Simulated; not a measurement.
## Electronic structure of H4O6Zr2 in real space

Input file:

```
crystal:
  periodic: [false, false, false]
  atoms:
    - {symbol: Zr, position_ang: [0.381507, 2.041129, 0.748928]}
    - {symbol: Zr, position_ang: [0.008823, -0.997132, -0.374687]}
    - {symbol: O, position_ang: [1.638134, -0.182880, 0.508190]}
    - {symbol: O, position_ang: [-1.174786, 0.489343, 0.534578]}
    - {symbol: O, position_ang: [-0.203883, 3.505245, -0.028763]}
    - {symbol: O, position_ang: [-0.204674, -2.629068, 0.624308]}
    - {symbol: O, position_ang: [-0.361345, -1.357067, -2.235267]}
    - {symbol: O, position_ang: [1.305197, 0.714888, -0.661419]}
    - {symbol: H, position_ang: [-0.122966, -3.416835, 1.167659]}
    - {symbol: H, position_ang: [-2.115944, 0.687162, 0.429638]}
    - {symbol: H, position_ang: [1.049126, 2.494085, 2.469600]}
    - {symbol: H, position_ang: [-0.199178, -1.348880, -3.182763]}
basis:
  gaussian: {orbitals: def2-TZVP, initial_orbitals: start.molden}
hamiltonian: {xc: pbe0, dispersion: d4}
scf: {omitted_lower_state_checks: [starts]}
output: {orbitals: {seedname: orbitals}}
```

Command:

```sh
dft run in.yaml --threads 4 --pin off --events-out ev --progress --plain --max-ram 4787MiB
```

Geometry: r2SCAN-D4/def2-SVP; core potentials replace the inner electrons of Zr.

Theory: RKS PBE0-D4/def2-TZVP.

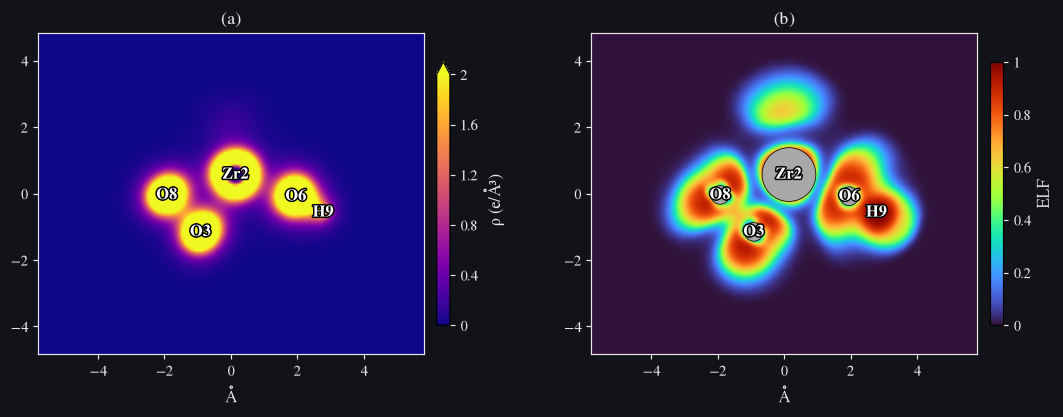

Figure 1. (a) electron density; (b) electron localisation function on the plane of atoms O3, Zr2 and O6. Grey discs cover the atomic cores in the ELF map.

Interpret the plot.

Answer. Atoms in the plane: Zr, O and H.
O–H (0.96 Å): ρ is about 3.8 e/Å³ halfway; the ELF climbs to about 1 towards the hydrogen, as it does in any bond to H: a covalent bond by its length.
Zr–O (1.93 Å): ρ is about 0.9 e/Å³ halfway; the ELF peaks at about 0.80 in the valence shell of O, 0.5 Å from its nucleus, and drops to about 0.20 between the two atoms.
Zr–O (2.02 Å): the density is about 0.8 e/Å³ at the midpoint; the ELF peaks at about 0.85 in the valence shell of O, 0.6 Å from its nucleus, and drops to about 0.25 between the two atoms.

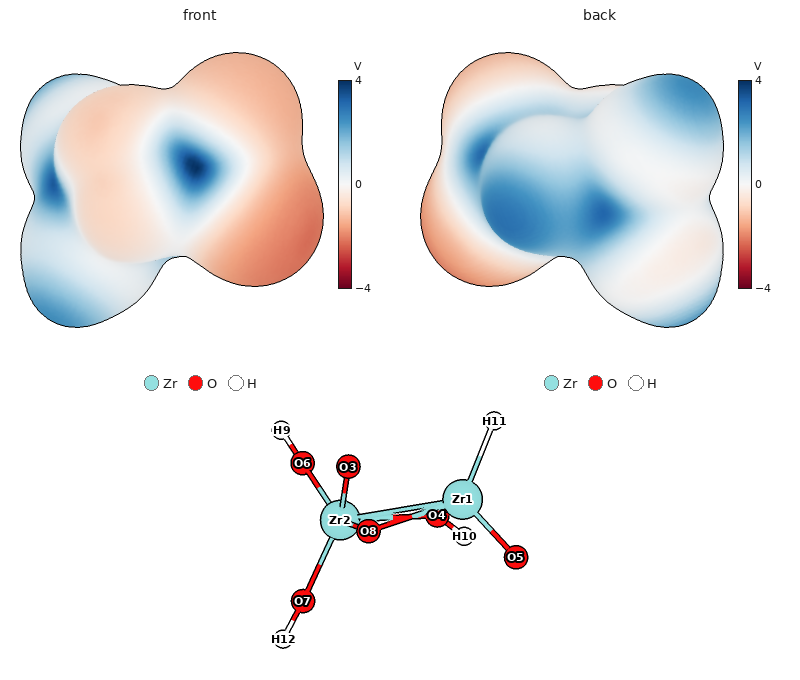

Figure 2. The molecular electrostatic potential painted on the density surface at 0.001 e/bohr³, seen from the front and from behind; the colour scale runs from red (negative) to blue (positive). The bare structure is drawn below in the same view.

Describe the electrostatic potential map.

Answer. The most negative region (about −2.1 V) lies over O5, the most positive (about +3.2 V) over Zr1 and Zr2. O5 is a likely acceptor of a hydrogen bond.

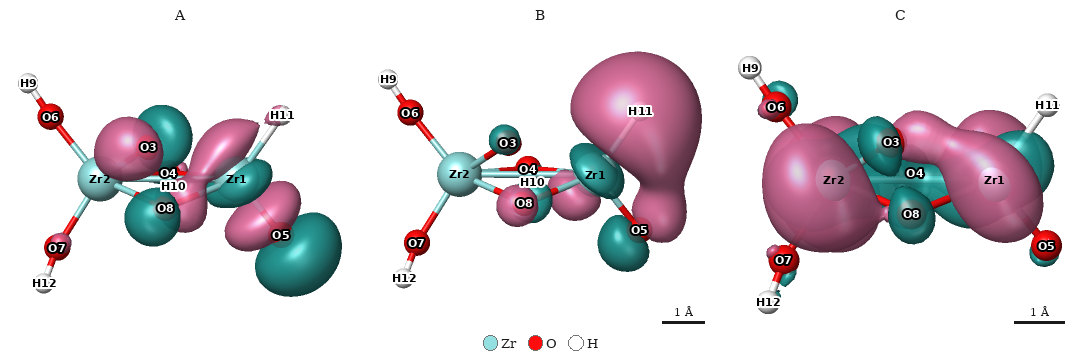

Figure 3. Three frontier orbitals at ±0.08 Å⁻³ᐟ² (teal and pink are the two phases), in no order.

Which picture is the HOMO−1, the HOMO and the LUMO?

Answer. A is the HOMO−1 (−8.02 eV). Its weight (Hirshfeld) is mainly on O5 (about 55 %), O3 (about 20 %), Zr1 (about 15 %) and O8 (about 10 %). B is the HOMO (−7.18 eV). It lies mainly on H11 (about 50 %), Zr1 (about 35 %) and O5 (about 10 %). C is the LUMO (−1.98 eV). It lies mainly on Zr2 (about 55 %) and Zr1 (about 25 %).

What is the HOMO–LUMO gap?

Answer. 5.20 eV between the orbital energies.

Timing: the PBE0-D4/def2-TZVP single point behind this (12 atoms in its input) took 8 s (wall time) on 4 threads of Arm Neoverse V1. The host was shared with other jobs. The program was a development build.
